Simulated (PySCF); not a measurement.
# C₄H₃NO₂S: NMR shifts at several levels of theory, part 2 of 2

PySCF 2.14.0. Atoms count from 0.

## Step 6: NMR shieldings: PBE0/6-31G

The job: settings as JSON, then the geometry in Å.

```
{"job": {"kind": "nmr", "xc": "PBE0", "basis": "6-31G", "pop": true}, "charge": 0, "multiplicity": 1}
O      2.548550     1.335396    -0.082975
N      2.066026     0.223452    -0.156217
O      2.676042    -0.808388    -0.327731
C      0.638951     0.130981    -0.026831
C     -0.113251    -1.015061    -0.080369
C     -1.488888    -0.724380     0.085363
C     -1.722246     0.620561     0.257359
S     -0.289437     1.556942     0.221271
H      0.329062    -1.998849    -0.232035
H     -2.279640    -1.474873     0.078519
H     -2.682768     1.113761     0.404680
```

With the program's defaults for keys left out, this is: GIAO PBE0/6-31G NMR shielding, non-relativistic, gas phase.

Standard output:

```text
coarse grid: 11064 points
cycle   1  E = -756.5810654126  dE =  2.197e+00  |g| = 1.165e+00  |ddm| = 4.128e+00
cycle   2  E = -755.9555810545  dE =  6.255e-01  |g| = 2.163e+00  |ddm| = 3.716e+00
cycle   3  E = -756.8590846097  dE = -9.035e-01  |g| = 1.534e-01  |ddm| = 2.537e+00
cycle   4  E = -756.8591458163  dE = -6.121e-05  |g| = 1.577e-01  |ddm| = 3.428e-01
cycle   5  E = -756.8643763340  dE = -5.231e-03  |g| = 6.232e-02  |ddm| = 1.968e-01
cycle   6  E = -756.8651692708  dE = -7.929e-04  |g| = 1.213e-02  |ddm| = 6.788e-02
cycle   7  E = -756.8652031594  dE = -3.389e-05  |g| = 3.342e-03  |ddm| = 1.617e-02
cycle   8  E = -756.8652059081  dE = -2.749e-06  |g| = 1.039e-03  |ddm| = 4.970e-03
final grid: 106104 points
cycle   9  E = -756.7863736833  dE =  5.399e-06  |g| = 1.344e-02  |ddm| = 3.250e-02
cycle  10  E = -756.7862905847  dE =  8.310e-05  |g| = 2.330e-02  |ddm| = 4.243e-02
cycle  11  E = -756.7864163671  dE = -1.258e-04  |g| = 1.294e-03  |ddm| = 2.780e-02
cycle  12  E = -756.7864166976  dE = -3.305e-07  |g| = 5.017e-04  |ddm| = 1.568e-03
cycle  13  E = -756.7864167374  dE = -3.976e-08  |g| = 2.300e-04  |ddm| = 6.251e-04
cycle  14  E = -756.7864167481  dE = -1.076e-08  |g| = 5.495e-05  |ddm| = 3.056e-04
cycle  15  E = -756.7864167489  dE = -7.894e-10  |g| = 2.060e-05  |ddm| = 8.930e-05
converged SCF energy = -756.7864167489

GIAO shielding tensors (ppm)
atom      isotropic    diamagn.    paramagn.     s11        s22        s33       span
  0 O     -292.129     386.924    -679.053   -620.409   -412.176    156.197    776.606
  1 N      -97.508     316.576    -414.084   -246.853   -127.820     82.149    329.002
  2 O     -275.772     386.768    -662.540   -612.103   -410.907    195.694    807.797
  3 C       39.565     262.872    -223.307     -2.269     45.171     75.793     78.061
  4 C       76.238     255.813    -179.575     12.009     45.502    171.203    159.194
  5 C       77.148     258.234    -181.086      8.147     61.876    161.421    153.273
  6 C       64.448     270.137    -205.689    -20.938     57.941    156.340    177.278
  7 S      369.834    1057.242    -687.408    257.237    351.340    500.924    243.687
  8 H       24.483      28.406      -3.923     21.823     24.650     26.976      5.152
  9 H       25.420      28.199      -2.779     22.439     25.301     28.519      6.080
 10 H       25.140      30.010      -4.870     22.323     25.407     27.691      5.368
```

Run time: 8 s. Hardware: 1 thread of Arm Neoverse V1, shared host; peak memory 0.51 GiB.

In short: δ C3 160.0, C6 135.1, C4 123.3, C5 122.4, H8 8.13, H10 7.47 ppm.

## Step 7: NMR shieldings: PBE0/6-31G*

Same as in step 6 but for these lines:

```diff
@@ -1,2 +1,2 @@
-{"job": {"kind": "nmr", "xc": "PBE0", "basis": "6-31G", "pop": true}, "charge": 0, "multiplicity": 1}
+{"job": {"kind": "nmr", "xc": "PBE0", "basis": "6-31G*", "pop": true}, "charge": 0, "multiplicity": 1}
 O      2.548550     1.335396    -0.082975
```

Method: GIAO PBE0/6-31G* NMR shielding, non-relativistic, gas phase.

Standard output:

```text
coarse grid: 11064 points
cycle   1  E = -756.7788279679  dE =  1.996e+00  |g| = 1.157e+00  |ddm| = 4.016e+00
cycle   2  E = -756.2049614686  dE =  5.739e-01  |g| = 2.155e+00  |ddm| = 2.222e+00
cycle   3  E = -757.0240471548  dE = -8.191e-01  |g| = 1.590e-01  |ddm| = 1.568e+00
cycle   4  E = -757.0249791293  dE = -9.320e-04  |g| = 1.516e-01  |ddm| = 2.978e-01
cycle   5  E = -757.0300998979  dE = -5.121e-03  |g| = 4.920e-02  |ddm| = 1.562e-01
cycle   6  E = -757.0305561694  dE = -4.563e-04  |g| = 1.497e-02  |ddm| = 4.841e-02
cycle   7  E = -757.0306029930  dE = -4.682e-05  |g| = 3.780e-03  |ddm| = 1.520e-02
cycle   8  E = -757.0306064797  dE = -3.487e-06  |g| = 1.146e-03  |ddm| = 4.668e-03
final grid: 106104 points
cycle   9  E = -756.9514087576  dE = -1.708e-07  |g| = 1.412e-02  |ddm| = 3.224e-02
cycle  10  E = -756.9513186783  dE =  9.008e-05  |g| = 2.467e-02  |ddm| = 3.510e-02
cycle  11  E = -756.9514540055  dE = -1.353e-04  |g| = 1.161e-03  |ddm| = 2.297e-02
cycle  12  E = -756.9514542525  dE = -2.470e-07  |g| = 5.556e-04  |ddm| = 1.335e-03
cycle  13  E = -756.9514543084  dE = -5.589e-08  |g| = 2.321e-04  |ddm| = 5.843e-04
cycle  14  E = -756.9514543185  dE = -1.008e-08  |g| = 6.191e-05  |ddm| = 2.239e-04
cycle  15  E = -756.9514543192  dE = -7.267e-10  |g| = 3.168e-05  |ddm| = 9.001e-05
cycle  16  E = -756.9514543195  dE = -2.537e-10  |g| = 5.769e-06  |ddm| = 3.715e-05
converged SCF energy = -756.9514543195

GIAO shielding tensors (ppm)
atom      isotropic    diamagn.    paramagn.     s11        s22        s33       span
  0 O     -224.234     397.325    -621.559   -507.495   -334.145    168.939    676.434
  1 N      -84.979     306.871    -391.850   -217.784   -115.582     78.429    296.213
  2 O     -215.823     397.021    -612.845   -520.265   -336.332    209.127    729.391
  3 C       42.107     259.653    -217.546     -1.356     50.202     77.474     78.830
  4 C       72.164     258.528    -186.364      6.804     41.183    168.503    161.699
  5 C       74.380     257.253    -182.873      5.027     58.126    159.985    154.958
  6 C       64.992     264.806    -199.813    -20.203     59.392    155.787    175.990
  7 S      346.731    1059.888    -713.157    221.744    343.393    475.056    253.312
  8 H       24.237      29.670      -5.433     21.430     24.667     26.614      5.184
  9 H       25.085      28.383      -3.298     21.808     25.317     28.130      6.322
 10 H       24.874      28.717      -3.843     21.835     25.489     27.297      5.461
```

It took 12 s on 1 thread of Arm Neoverse V1, shared host; peak memory 0.72 GiB.

This run: δ C3 152.0, C6 129.1, C4 122.0, C5 119.8, H8 7.73, H10 7.09 ppm.

## Step 8: Shielding tensors: PBE0/6-311+G(2d,p)

Same as in step 7 but for these lines:

```diff
@@ -1,2 +1,2 @@
-{"job": {"kind": "nmr", "xc": "PBE0", "basis": "6-31G*", "pop": true}, "charge": 0, "multiplicity": 1}
+{"job": {"kind": "nmr", "xc": "PBE0", "basis": "6-311+G(2d,p)", "pop": true}, "charge": 0, "multiplicity": 1}
 O      2.548550     1.335396    -0.082975
```

Level: GIAO PBE0/6-311+G(2d,p) NMR shielding, non-relativistic, gas phase.

Standard output:

```text
coarse grid: 11064 points
cycle   1  E = -756.8459844966  dE =  1.965e+00  |g| = 1.172e+00  |ddm| = 4.659e+00
cycle   2  E = -756.2450071649  dE =  6.010e-01  |g| = 2.246e+00  |ddm| = 3.415e+00
cycle   3  E = -757.0838904967  dE = -8.389e-01  |g| = 1.616e-01  |ddm| = 2.360e+00
cycle   4  E = -757.0832104736  dE =  6.800e-04  |g| = 1.724e-01  |ddm| = 4.332e-01
cycle   5  E = -757.0897899385  dE = -6.579e-03  |g| = 4.869e-02  |ddm| = 2.072e-01
cycle   6  E = -757.0902077016  dE = -4.178e-04  |g| = 1.547e-02  |ddm| = 5.100e-02
cycle   7  E = -757.0902519032  dE = -4.420e-05  |g| = 4.848e-03  |ddm| = 2.269e-02
cycle   8  E = -757.0902576024  dE = -5.699e-06  |g| = 1.272e-03  |ddm| = 5.919e-03
final grid: 106104 points
cycle   9  E = -757.0964661149  dE = -3.058e-05  |g| = 1.582e-02  |ddm| = 1.684e-01
cycle  10  E = -757.0963578338  dE =  1.083e-04  |g| = 2.747e-02  |ddm| = 3.679e-02
cycle  11  E = -757.0965134409  dE = -1.556e-04  |g| = 1.485e-03  |ddm| = 2.615e-02
cycle  12  E = -757.0965137796  dE = -3.387e-07  |g| = 7.223e-04  |ddm| = 2.237e-03
cycle  13  E = -757.0965138808  dE = -1.012e-07  |g| = 3.016e-04  |ddm| = 8.601e-04
cycle  14  E = -757.0965138954  dE = -1.463e-08  |g| = 1.183e-04  |ddm| = 4.041e-04
cycle  15  E = -757.0965138982  dE = -2.735e-09  |g| = 3.240e-05  |ddm| = 1.310e-04
cycle  16  E = -757.0965138984  dE = -2.394e-10  |g| = 9.839e-06  |ddm| = 4.443e-05
converged SCF energy = -757.0965138984

GIAO shielding tensors (ppm)
atom      isotropic    diamagn.    paramagn.     s11        s22        s33       span
  0 O     -269.639     390.982    -660.621   -567.313   -374.806    133.201    700.514
  1 N     -115.960     313.485    -429.444   -255.459   -150.393     57.973    313.432
  2 O     -258.981     396.516    -655.497   -571.863   -380.463    175.382    747.245
  3 C       25.258     255.798    -230.540    -24.158     33.352     66.581     90.739
  4 C       54.912     254.002    -199.090    -16.491     21.427    159.800    176.290
  5 C       57.636     256.224    -198.588    -21.407     41.785    152.530    173.936
  6 C       47.654     255.475    -207.820    -47.853     45.247    145.569    193.423
  7 S      261.619    1059.131    -797.512    125.202    237.601    422.055    296.853
  8 H       23.450      30.327      -6.877     21.062     23.806     25.481      4.420
  9 H       24.441      28.467      -4.026     21.477     24.563     27.283      5.806
 10 H       23.977      29.206      -5.229     21.284     24.184     26.463      5.179
```

Wall time 31 s (1 thread of Arm Neoverse V1, shared host); peak memory 1.2 GiB.

This run: δ C3 161.2, C6 138.8, C4 131.5, C5 128.8, H8 8.06, H10 7.53 ppm.

## Step 9: Comparing the runs: NMR shifts

Shifts (ppm) of some atoms, chosen among heavy atoms and hydrogens apart, means over like atoms, with basis size and wall time:

```tsv
run	C3	C4	H8	H10	O0	N1	S7	functions	time
B3LYP/pcSseg-1	165.0	133.7	7.87	7.19	622.0	390.4	235	158	14 s
PBE0/pcSseg-1	162.4	133.4	7.97	7.31	617.4	385.1	220	158	14 s
PBE0/STO-3G	135.9	103.0	7.12	6.85	590.4	187.2	82	47	4.1 s
PBE0/6-31G	160.0	123.3	8.13	7.47	602.4	358.2	171	82	8 s
PBE0/6-31G*	152.0	122.0	7.73	7.09	544.2	344.4	199	122	12 s
PBE0/6-311+G(2d,p)	161.2	131.5	8.06	7.53	590.9	377.8	246	242	31 s
```

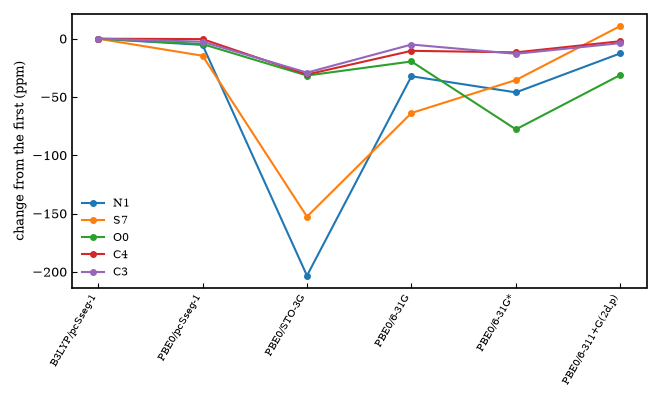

How five of the tabulated atoms move from run to run.

## Step 10: Outcome

What follows sums up all 2 parts.

| quantity | value |
| --- | --- |
| point group | Cs |
| rotational constants (main isotopes) | 3.83, 1.53, 1.09 GHz |
| ¹³C shifts against TMS (B3LYP/pcSseg-1) | 165.0, 142.0, 133.7, 131.7 ppm |
| ¹H shifts against TMS (B3LYP/pcSseg-1) | 7.87, 7.19, 6.97 ppm |
| ¹⁷O shifts against H2O (B3LYP/pcSseg-1, means over atoms taken as alike) | 622.0 ppm |
| ¹⁵N shifts against NH3 (B3LYP/pcSseg-1) | 390.4 ppm |
| ³³S shifts against CS2 (B3LYP/pcSseg-1) | 235 ppm |
| range of the shift of N1 | 187.2 to 390.4 ppm |
| property runs in this session | 6, of which 0 failed and 1 gave unsound results |

**Reading.** Single values in the summary come from the first run of each kind that ended normally (B3LYP/pcSseg-1), which need not be the best level. Relaxing lowered the energy by 0.038 eV in 7 steps; the close pair that moved most is N1–C3, from 1.407 to 1.436 Å. At B3LYP/pcSseg-1: The widest tensor belongs to O0, O2: span 763 ppm, with a paramagnetic part of -686 ppm. NICS(1)zz of -24 ppm above the planar ring from C3 marks a diatropic (aromatic) ring current. Across the 6 runs the shift of N1 moves most, between 187.2 (PBE0/STO-3G) and 390.4 ppm (B3LYP/pcSseg-1). A minimal basis is unusable for shieldings, so that end is no result.
